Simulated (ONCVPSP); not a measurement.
## Pseudopotential generation, with input and output: Ta

- system: tantalum (Ta, Z = 73), core [Kr] 4d10 4f14, reference valence 5s2 5p6 5d3 6s2, valence charge 13.
- method: ONCV potential, PBE, scalar-relativistic, made with ONCVPSP 4.0.1

**The input**
```
# ATOM AND REFERENCE CONFIGURATION
# atsym  z   nc   nv     iexc    psfile
  Ta 73.00   10    4        4      upf
#
#   n    l    f
    1    0    2.00
    2    0    2.00
    2    1    6.00
    3    0    2.00
    3    1    6.00
    3    2   10.00
    4    0    2.00
    4    1    6.00
    4    2   10.00
    4    3   14.00
    5    0    2.00
    5    1    6.00
    5    2    3.00
    6    0    2.00
#
# PSEUDOPOTENTIAL AND OPTIMIZATION
# lmax
    2
#
#   l,   rc,      ep,       ncon, nbas, qcut
    0    2.05    0.00    3    8    7.60
    1    1.35    0.00    5    8    7.40
    2    1.70    0.00    4    7    5.70
#
# LOCAL POTENTIAL
# lloc, lpopt,  rc(5),   dvloc0
    4    5    1.10    0.00
#
# VANDERBILT-KLEINMAN-BYLANDER PROJECTORs
# l, nproj, debl
    0    2    2.10
    1    2    1.10
    2    2    3.10
#
# MODEL CORE CHARGE
# icmod, fcfact, rcfact
    2    0.65    1.00
#
# LOG DERIVATIVE ANALYSIS
# epsh1, epsh2, depsh
   -4.00    5.00    0.02
#
# OUTPUT GRID
# rlmax, drl
    6.00    0.01
#
# TEST CONFIGURATIONS
# ncnf
    4
# nvcnf
#   n    l    f
    4
    5    0    2.00
    5    1    6.00
    5    2    3.00
    6    0    1.00
#
    4
    5    0    2.00
    5    1    6.00
    5    2    3.00
    6    0    0.00
#
    4
    5    0    2.00
    5    1    6.00
    5    2    2.00
    6    0    0.00
#
    5
    5    0    2.00
    5    1    6.00
    5    2    2.00
    6    0    2.00
    6    1    1.00
#
```

Launched with:
```bash
oncvpsp.x < Ta.dat > Ta.out
```

**Log (extracts)**
```
ONCVPSP  (Optimized Norm-Conservinng Vanderbilt PSeudopotential)
scalar-relativistic version 4.0.1

#   n    l    f        energy (Ha)
    1    0    2.00    -2.4758805E+03
    2    0    2.00    -4.2537754E+02
    2    1    6.00    -3.7273829E+02
    3    0    2.00    -9.7446992E+01
    3    1    6.00    -8.1793170E+01
    3    2   10.00    -6.3540421E+01
    4    0    2.00    -1.9867990E+01
    4    1    6.00    -1.4734028E+01
    4    2   10.00    -8.1654646E+00
    4    3   14.00    -9.0786717E-01
    5    0    2.00    -2.6828014E+00
    5    1    6.00    -1.4478904E+00
    5    2    3.00    -1.3196212E-01
    6    0    2.00    -2.0000968E-01

Reference configufation results
  iterations    31
  all-electron total energy (Ha)   -1.56045591D+04

Begin loop to  construct optimized pseudo wave functions
and semi-local pseudopoentials for all angular momenta

Calculating optimized projector #   1

 for l=   0

    Fraction of norm inside rc  0.983782
    Optimizing pswf for qcut=   7.59 a_B^-1,  ecut=  28.83 Ha
    Residual kinetic energy error=  1.31D-08 Ha

    Energy error per electron        Cutoff
         Ha          eV             Ha
         0.01000     0.27211       11.37
         0.00100     0.02721       16.14
         0.00010     0.00272       19.65
         0.00001     0.00027       22.56

Calculating optimized projector #   2

 for l=   0

    Fraction of norm inside rc  0.114278
    Optimizing pswf for qcut=   7.59 a_B^-1,  ecut=  28.83 Ha
    Residual kinetic energy error=  9.55D-09 Ha

    Energy error per electron        Cutoff
         Ha          eV             Ha
         0.01000     0.27211        7.42
         0.00100     0.02721       14.64
         0.00010     0.00272       18.79
         0.00001     0.00027       22.12

WARNING wellstate: negative energy specified for n= 6 l=  1
WARNING scattering state with energy  0.25000000
WARNING will be used for the first projector

   Wellstate for l =  1  n =  6
     eigenvalue =   0.2500
     asymptotic potential =   0.7500
     half-point radius =  3.8004

Calculating optimized projector #   1

 for l=   1

    Fraction of norm inside rc  0.604671
    Optimizing pswf for qcut=   7.40 a_B^-1,  ecut=  27.40 Ha
    Residual kinetic energy error=  2.35D-03 Ha

    Energy error per electron        Cutoff
         Ha          eV             Ha
         0.01000     0.27211       22.19
         0.00100     0.02721       42.62
         0.00010     0.00272       93.84
         0.00001     0.00027      109.70

Calculating optimized projector #   2

 for l=   1

    Fraction of norm inside rc  0.075238
    Optimizing pswf for qcut=   7.40 a_B^-1,  ecut=  27.40 Ha
    Residual kinetic energy error=  5.61D-04 Ha

    Energy error per electron        Cutoff
         Ha          eV             Ha
         0.01000     0.27211       16.68
         0.00100     0.02721       25.53
         0.00010     0.00272       48.40
         0.00001     0.00027      127.05

   Wellstate for l =  2  n =  7
     eigenvalue =   2.9680
     asymptotic potential =   3.4680
     half-point radius =  3.3468

Calculating optimized projector #   1

 for l=   2

    Fraction of norm inside rc  0.354218
    Optimizing pswf for qcut=   5.70 a_B^-1,  ecut=  16.25 Ha
    Residual kinetic energy error=  6.09D-05 Ha

    Energy error per electron        Cutoff
         Ha          eV             Ha
         0.01000     0.27211        9.69
         0.00100     0.02721       13.03
         0.00010     0.00272       15.77
         0.00001     0.00027       23.54

Calculating optimized projector #   2

 for l=   2

    Fraction of norm inside rc  0.106142
    Optimizing pswf for qcut=   5.70 a_B^-1,  ecut=  16.25 Ha
    Residual kinetic energy error=  5.64D-04 Ha

    Energy error per electron        Cutoff
         Ha          eV             Ha
         0.01000     0.27211       11.85
         0.00100     0.02721       15.41
         0.00010     0.00272       20.09
         0.00001     0.00027       31.21

Construct Vanderbilt / Kleinmman-Bylander projectors

B matrix Hermiticity error, ll=   0
   1   2    3.0304E-04

  Orthonormal projector coefficients  1.2966E+01  1.6387E+00

B matrix Hermiticity error, ll=   1
   1   2    2.3024E-04

  Orthonormal projector coefficients  1.2980E+01  2.7473E+00

B matrix Hermiticity error, ll=   2
   1   2   -2.8296E-04

  Orthonormal projector coefficients  6.7382E+00  7.7637E-01

Model core correction analysis
  based on d2Exc/dn_idn_j

d2excae - all-electron derivatives

   -2.816575D-02   -2.458185D-02   -9.639102D-03   -1.559118D-03
   -2.458184D-02   -2.492679D-02   -1.349074D-02   -2.633995D-03
   -9.639057D-03   -1.349071D-02   -1.789113D-02   -1.421124D-02
   -1.558968D-03   -2.633579D-03   -1.420894D-02   -2.448621D-02

d2excps - pseudofunction derivatives with no core correction

   -5.306404D-02   -3.300199D-02   -1.151088D-02   -3.688500D-03
   -3.300243D-02   -3.274393D-02   -1.571422D-02   -3.147504D-03
   -1.151092D-02   -1.571430D-02   -1.896347D-02   -1.451993D-02
   -3.690518D-03   -3.147086D-03   -1.451754D-02   -2.487900D-02

rms 2nd derivative error    7.292262E-03

amplitude prefactor, scale prefactor
   10.9480    1.1873

d2excps - pseudofunction derivatives with core correction

   -2.514118D-02   -2.301769D-02   -9.643168D-03   -1.465580D-03
   -2.301745D-02   -2.646959D-02   -1.451013D-02   -2.511497D-03
   -9.643092D-03   -1.451014D-02   -1.871045D-02   -1.439459D-02
   -1.465404D-03   -2.511038D-03   -1.439219D-02   -2.468215D-02

rms 2nd derivative error    1.099006E-03

Pseudoatom total energy  -58.581931

Diagnostic tests using Vanderbilt-Kleinman-Bylander pseudopotentials
  1 or more projectors used as specified by nproj input data

   l    rcore       rmatch      e in        delta e   norm test  slope test

   0   2.0520621   2.1143672  -2.6828014   0.0000011   1.0001900   1.0001709
   0   2.0520621   2.1143672  -0.2000097   0.0000021   1.0000324   1.0000189

   1   1.3580940   1.3993287  -1.4478904  -0.0000166   1.0001487   1.0001809
   1   1.3580940   1.3993287   0.2500000   0.0000036   1.0003934   1.0003934

   2   1.7047202   1.7564792  -0.1319621   0.0000041   1.0000524   1.0000684
   2   1.7047202   1.7564792   2.9680379   0.0000330   1.0003942   1.0003942

 Testing for bound ghosts
   n   l    E NL Schr. Eq   E Basis Diag.   E Cutoff

   1   0       -2.682800       -2.682799     63.06
   2   0       -0.200008       -0.182370     63.06

   2   1       -1.447907       -1.447288    163.83

   3   2       -0.131958       -0.117384     88.47

 Testing for highly-localized positive-energy ghosts
       l    <radius>/rc     E Basis Diag.   E Cutoff

       0        0.301063        1.621886     63.06  WARNING - GHOST(+)

       1        0.938961       10.549361    163.83  WARNING - GHOST(+)

Test configuration 0

   n   l     f        eae           eps        diff
   1   0  2.0000-2475.88045401
   2   0  2.0000 -425.37754144
   2   1  6.0000 -372.73829328
   3   0  2.0000  -97.44699169
   3   1  6.0000  -81.79317025
   3   2 10.0000  -63.54042099
   4   0  2.0000  -19.86799041
   4   1  6.0000  -14.73402809
   4   2 10.0000   -8.16546463
   4   3 14.0000   -0.90786717
   5   0  2.0000   -2.68280139   -2.68280031    1.09D-06
   5   1  6.0000   -1.44789044   -1.44790709   -1.66D-05
   5   2  3.0000   -0.13196212   -0.13195800    4.12D-06
   6   0  2.0000   -0.20000968   -0.20000757    2.11D-06

    Total energies and differences
      AE_ref= -1.56045591D+04  AE_tst= -1.56045591D+04  dif=  0.00D+00
      PS_ref= -5.85819312D+01  PS_tst= -5.85819312D+01  dif=  2.84D-13
      PSP excitation error= -2.84D-13

Test configuration 1

   n   l     f        eae           eps        diff
   1   0  2.0000-2476.14704793
   2   0  2.0000 -425.64233993
   2   1  6.0000 -373.00315223
   3   0  2.0000  -97.71189400
   3   1  6.0000  -82.05807631
   3   2 10.0000  -63.80521892
   4   0  2.0000  -20.13295369
   4   1  6.0000  -14.99895064
   4   2 10.0000   -8.43025950
   4   3 14.0000   -1.17255225
   5   0  2.0000   -2.94752401   -2.94886132   -1.34D-03
   5   1  6.0000   -1.71333955   -1.71357790   -2.38D-04
   5   2  3.0000   -0.38537274   -0.38524311    1.30D-04
   6   0  1.0000   -0.42703163   -0.42694449    8.71D-05

    Total energies and differences
      AE_ref= -1.56045591D+04  AE_tst= -1.56042480D+04  dif=  3.11D-01
      PS_ref= -5.85819312D+01  PS_tst= -5.82706621D+01  dif=  3.11D-01
      PSP excitation error= -8.43D-05

Test configuration 2

   n   l     f        eae           eps        diff
   1   0  2.0000-2476.45735862
   2   0  2.0000 -425.95023915
   2   1  6.0000 -373.31114770
   3   0  2.0000  -98.01950689
   3   1  6.0000  -82.36569763
   3   2 10.0000  -64.11275572
   4   0  2.0000  -20.44065925
   4   1  6.0000  -15.30663254
   4   2 10.0000   -8.73780818
   4   3 14.0000   -1.47981005
   5   0  2.0000   -3.25430359   -3.25809075   -3.79D-03
   5   1  6.0000   -2.01955083   -2.02037194   -8.21D-04
   5   2  3.0000   -0.67295661   -0.67252240    4.34D-04

    Total energies and differences
      AE_ref= -1.56045591D+04  AE_tst= -1.56036977D+04  dif=  8.61D-01
      PS_ref= -5.85819312D+01  PS_tst= -5.77205237D+01  dif=  8.61D-01
      PSP excitation error=  2.48D-06

Test configuration 3

   n   l     f        eae           eps        diff
   1   0  2.0000-2476.92228184
   2   0  2.0000 -426.41691841
   2   1  6.0000 -373.77788362
   3   0  2.0000  -98.48297828
   3   1  6.0000  -82.82919025
   3   2 10.0000  -64.57679524
   4   0  2.0000  -20.90400410
   4   1  6.0000  -15.77021391
   4   2 10.0000   -9.20174220
   4   3 14.0000   -1.94273879
   5   0  2.0000   -3.71296860   -3.72097935   -8.01D-03
   5   1  6.0000   -2.46752063   -2.47126844   -3.75D-03
   5   2  2.0000   -1.07045410   -1.07084143   -3.87D-04

    Total energies and differences
      AE_ref= -1.56045591D+04  AE_tst= -1.56028303D+04  dif=  1.73D+00
      PS_ref= -5.85819312D+01  PS_tst= -5.68530882D+01  dif=  1.73D+00
      PSP excitation error= -1.26D-05

Test configuration 4

   n   l     f        eae           eps        diff
   1   0  2.0000-2476.01520464
   2   0  2.0000 -425.51541579
   2   1  6.0000 -372.87605602
   3   0  2.0000  -97.58357377
   3   1  6.0000  -81.92974949
   3   2 10.0000  -63.67736385
   4   0  2.0000  -20.00470450
   4   1  6.0000  -14.87091612
   4   2 10.0000   -8.30269162
   4   3 14.0000   -1.04488195
   5   0  2.0000   -2.81861024   -2.81965372   -1.04D-03
   5   1  6.0000   -1.57719725   -1.57844663   -1.25D-03
   5   2  2.0000   -0.22636787   -0.22666599   -2.98D-04
   6   0  2.0000   -0.25779321   -0.25775227    4.09D-05
   6   1  1.0000   -0.08626110   -0.08630150   -4.04D-05

    Total energies and differences
      AE_ref= -1.56045591D+04  AE_tst= -1.56044494D+04  dif=  1.10D-01
      PS_ref= -5.85819312D+01  PS_tst= -5.84721921D+01  dif=  1.10D-01
      PSP excitation error= -5.32D-06
```

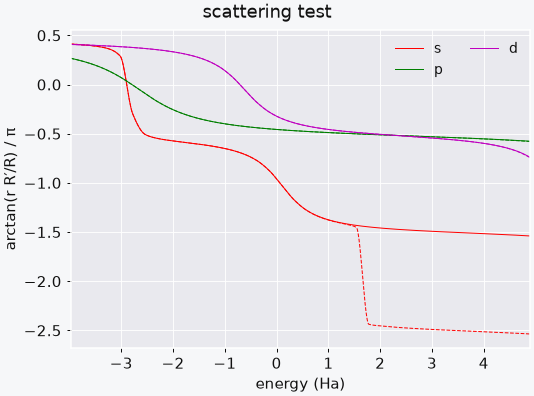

Figure 1. Unwrapped phase arctan(r R′/R) in units of π against energy, all-electron (solid) and pseudo (dashed); the pseudo phase is matched to the all-electron one at the reference energy. Here R(r) is the radial function. A near-vertical step is a level narrower than the spacing of the points behind the curves. Not drawn: f: not judged.

- Range over which the phases agree within 0.05 rad: s: up to about 1.5 Ha; p: over the whole range drawn; d: over the whole range drawn.
- Ghost states: Going away from the reference energies, the phases part by more than π/2 in: s at about 1.7 Ha (above its reference energy, pseudo phase lower, at the flagged ghost). Such a step is either a state that only one of the two atoms has or an ordinary level shifted in energy. The separate test gives: no bound ghost flagged; GHOST(+) flagged for s at 44.1 eV, p at 287.1 eV.

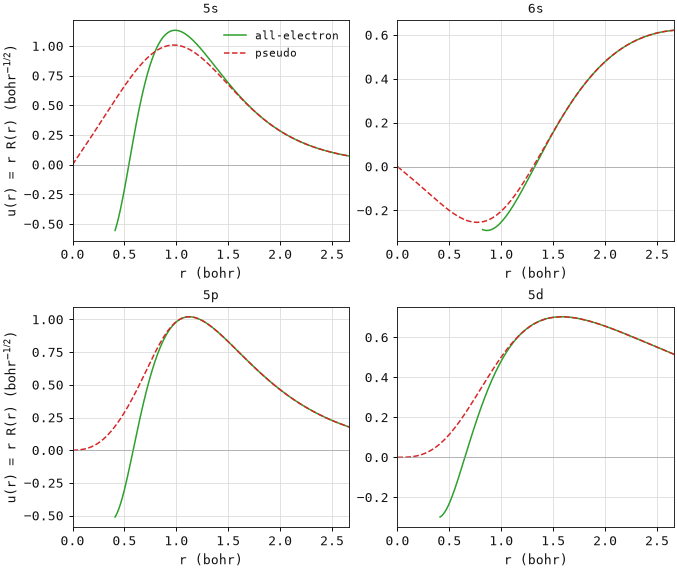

Figure 2. Partial waves u(r) = r R(r), all-electron (solid) and pseudo (dashed). The innermost oscillations of some all-electron curves aren't drawn. Reference configuration 5s2 5p6 5d3 6s2.

- Matching radii: 5s at 2.05 bohr; 6s at 2.05 bohr; 5p at 1.35 bohr; 5d at 1.70 bohr. The curves merge smoothly, so the plot gives these only roughly.
- Nodes of the pseudo-waves: 5s has no node; 6s has a node at about 1.3 bohr; 5p has no node; 5d has no node. A node in 6s is expected, since a lower shell of the same l is also in the valence and the two must stay orthogonal.

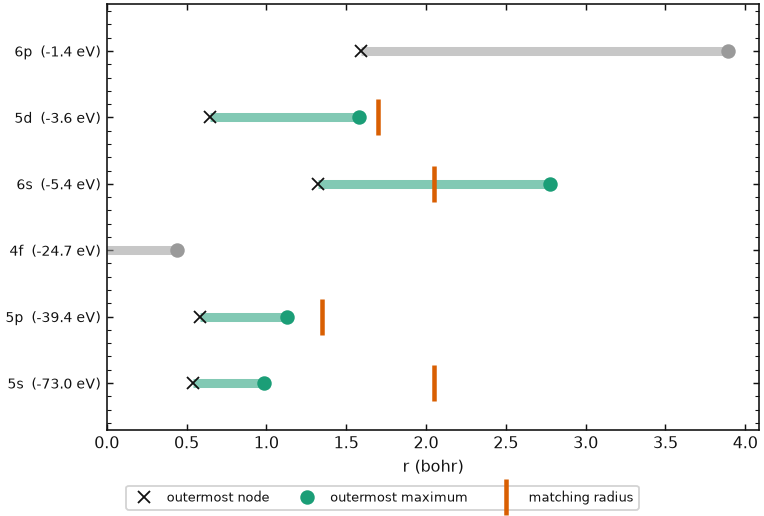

Figure 3. Outer shells of the all-electron reference atom: each bar runs from the outermost node (or the nucleus) to the outermost maximum of u(r); the tick is the radius chosen for the pseudo-wave. Shells without a tick have no pseudo-wave of their own. Levels, nodes and maxima are from ld1.x, scalar-relativistic.

- Radii against the shells: 5s: 2.05 bohr, outside the maximum; 5p: 1.35 bohr, outside the maximum; 6s: 2.05 bohr, between node and maximum; 5d: 1.70 bohr, outside the maximum.

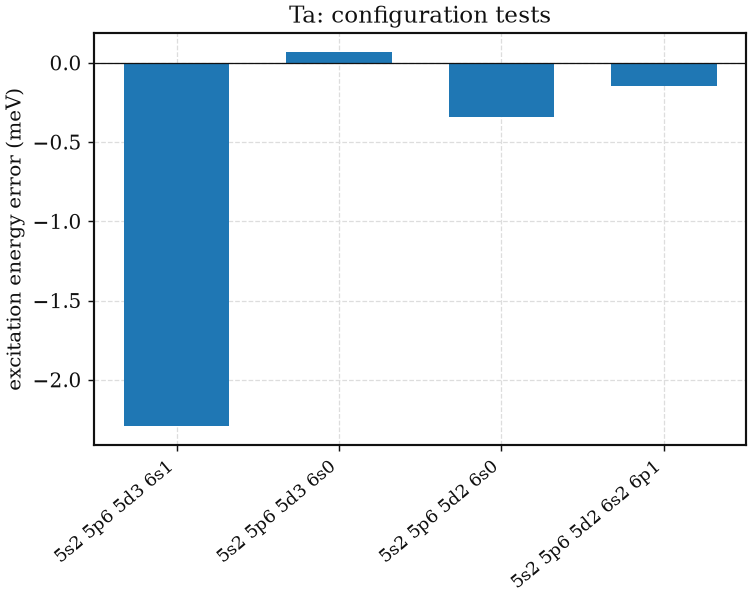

Figure 4. Errors, all-electron minus pseudo, of the energies of valence configurations relative to the unpolarised reference 5s2 5p6 5d3 6s2.

- Worst configuration: 5s2 5p6 5d3 6s1 (charge +1): the error is -2.3 meV on an all-electron energy of +8.47 eV relative to the reference, or 0.027 %.
- Errors in meV: 5s2 5p6 5d3 6s1: -2.3; 5s2 5p6 5d3 6s0: +0.1; 5s2 5p6 5d2 6s0: -0.3; 5s2 5p6 5d2 6s2 6p1: -0.1.

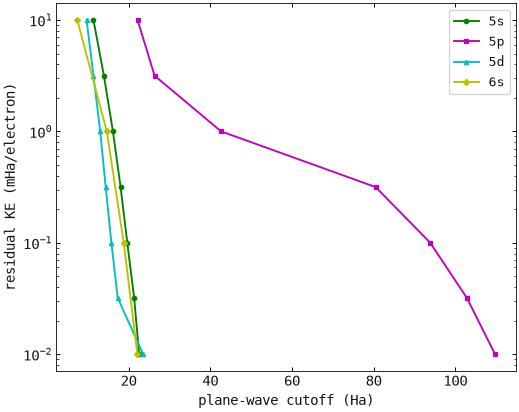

Figure 5. Residual kinetic energy of the pseudo-waves (the first of each channel, and further valence shells) beyond the plane-wave cutoff, as the generator prints it.

- Cutoffs for 1 mHa per electron: 5p: 43 Ha; 5s: 16 Ha; 6s: 15 Ha; 5d: 13 Ha.
- Cutoffs for the occupied states: 43 Ha for 1 mHa and 94 Ha for 0.1 mHa per electron. The first is set by 5p.
- Hardest wave at 1 mHa per electron: 5p, with rc = 1.35 bohr and qcut = 7.4 1/bohr. The optimisation minimises, but can't always remove, the kinetic energy above qcut²/2 = 27.4 Ha, and a larger rc would as a rule soften the wave at some cost in transferability.

**Summary**

- outcome: generated, with a spurious state above the valence levels
- cutoffs needed: 43 Ha and 94 Ha (the cutoffs at which the residual kinetic energy of the hardest occupied pseudo-wave falls to 1 and 0.1 mHa per electron)
- ghost test: no bound ghost flagged; GHOST(+) flagged for s at 44.1 eV, p at 287.1 eV
- largest excitation error: -2.3 meV (all-electron minus pseudo) for 5s2 5p6 5d3 6s1, out of 4 test configurations
- rms error of d²Exc/dni dnj: 7.29 mHa without and 1.10 mHa with the model core
- clearest signs, in the scattering phases, of states that the all-electron atom lacks: s near 1.6 Ha
- range over which the phases arctan(r R′/R) at the test radius agree within 0.05 rad (a looser test near the poles than one of phase shifts): s: up to about 1.5 Ha; p: over the whole range computed; d: over the whole range computed; f: not judged, local potential alone
- hardware: 1 CPU thread, shared host
- wall time: 5.3 s

**Notes**

The scattering phases show an s state near 1.6 Ha, 1.8 Ha above the channel's reference energy, that the all-electron atom lacks; it spoils states at that energy. Warnings of the program, in the generation or the tests: wellstate: negative energy specified for n= 6 l= 1.
